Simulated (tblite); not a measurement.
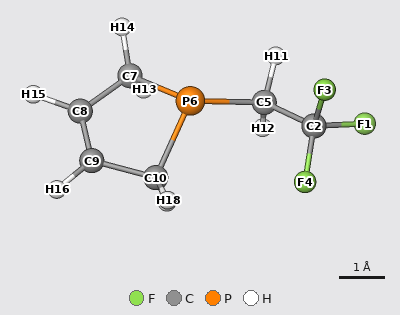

Starting structure of C6H8F3P. Style: ball-and-stick. Shown at a tilt.

Theory: tblite, GFN2-xTB geometry optimisation, gas phase.

```xyz
18

F    -3.7595   -0.9813    0.1356
C    -2.7360   -0.2353   -0.4357
F    -3.2376    1.0321   -0.6333
F    -2.4094   -0.7084   -1.6733
C    -1.6207   -0.2574    0.5774
P    -0.1077    0.6582    0.0727
C     1.2728    0.5195    1.3114
C     2.4189    0.5733    0.3934
C     2.2654    0.1766   -0.8208
C     0.9101   -0.3010   -1.1932
H    -2.0047    0.2285    1.4920
H    -1.3743   -1.3082    0.8557
H     1.1492   -0.4681    1.8174
H     1.2660    1.3496    2.0454
H     3.4031    0.9609    0.7666
H     3.0792    0.1918   -1.5655
H     0.8658   -1.3725   -0.9399
H     0.6110   -0.0520   -2.2177
```

**Predict the outcome.**

After 90 geometry steps the energy has fallen by 88.6 kJ/mol. The largest moves after the best rigid fit, 1.60 Å, are those of H15 and H17. By element the largest moves are H 1.60 Å, C 0.76 Å, F 0.70 Å, P 0.56 Å. Among the contacts that change: C5–P6 1.839 → 1.884 Å, C8–H15 1.122 → 1.078 Å, F1–C2 1.389 → 1.347 Å, C2–F3 1.377 → 1.341 Å. Among the angles between lasting bonds that change: C5–P6–C7 113.0° → 95.0°, C5–P6–C10 112.0° → 97.7°, H17–C10–H18 115.1° → 107.1°. Cost: 0.61 s on 1 thread of Arm Neoverse V2, with other jobs on the host.

The structure at the end:

```xyz
18

F    -3.2717   -1.4787    0.2076
C    -2.4603   -0.5232   -0.2847
F    -3.1951    0.5958   -0.3542
F    -2.1967   -0.8820   -1.5516
C    -1.2190   -0.3377    0.5423
P    -0.2752    1.1720   -0.0750
C     1.1054    1.0224    1.1741
C     2.0360   -0.0282    0.6498
C     1.8699   -0.3815   -0.6118
C     0.7692    0.3071   -1.3589
H    -1.5396   -0.1547    1.5705
H    -0.6150   -1.2464    0.5013
H     0.7170    0.7921    2.1685
H     1.6234    1.9841    1.2438
H     2.8044   -0.4204    1.2965
H     2.4838   -1.1020   -1.1281
H     0.1719   -0.3748   -1.9664
H     1.1831    1.0624   -2.0355
```

After the run, drawn alike:

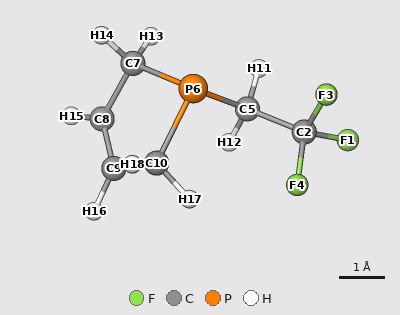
